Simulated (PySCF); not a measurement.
```xyz
21

N    -1.2462    1.7620    0.9393
C    -1.0242    0.3213    0.9842
C    -0.5328   -0.2190   -0.3596
C    -0.2595   -1.7311   -0.2405
N     0.0861   -2.2611   -1.5490
N     0.6223    0.4765   -0.8715
Si    1.9695    1.0645    0.0442
O     1.4495    2.1919    1.0795
H    -1.7697    2.0646    1.7530
H    -1.7689    2.0132    0.1077
H    -1.9386   -0.2338    1.2508
H    -0.2729    0.1248    1.7533
H    -1.3478   -0.0862   -1.0944
H     0.6026   -1.8744    0.4149
H    -1.1321   -2.2294    0.2178
H     0.3745   -3.2300   -1.4782
H    -0.7161   -2.2182   -2.1696
H     0.8859    0.0306   -1.7387
H     2.6917    0.0672    0.8498
H     2.8315    1.6522   -0.9792
H     0.4863    2.3314    1.0856
```

Geometry: GFN2-xTB.

All numbers below come from PBE0/pcSseg-1, SCF density, gas phase, non-relativistic (PySCF 2.14.0).

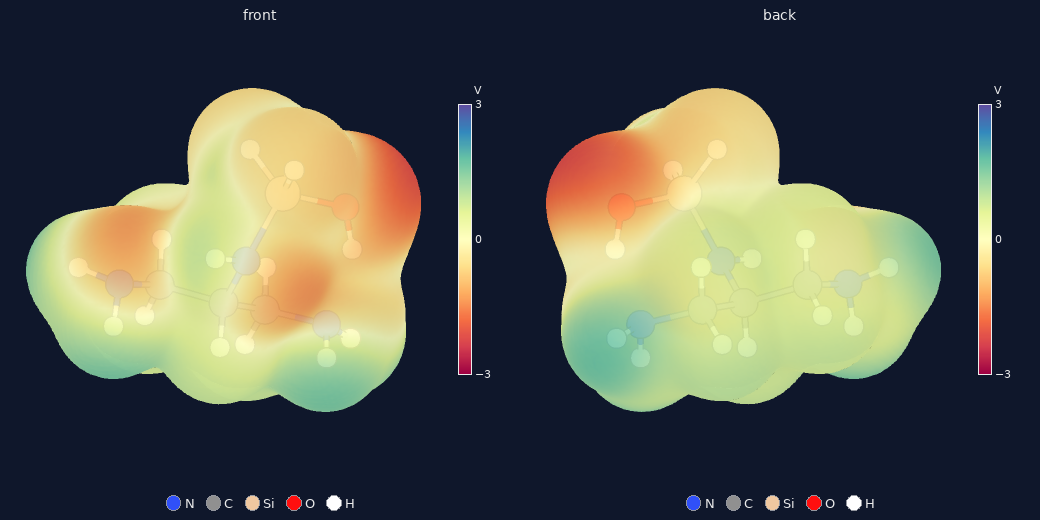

C$_{3}$H$_{13}$N$_{3}$OSi (SMILES NCC(CN)N[SiH2]O). The molecular electrostatic potential painted on the density surface at 0.002 e/bohr³, seen from the front and from behind; red is negative and blue positive.

> Where is the surface potential most negative and most positive?

The most negative region (about −2.2 V) lies over O8, the most positive (about +1.7 V) over H9. O8 is a likely acceptor of a hydrogen bond.

> What dipole moment does the calculation give?

Its dipole moment is 5.64 D.

Run time: the PBE0/pcSseg-1 NMR shielding run behind this (21 atoms in its input) took 69 s on one thread of Arm Neoverse V1, with a peak memory of 1 GiB. The host was shared, so the time is rough.
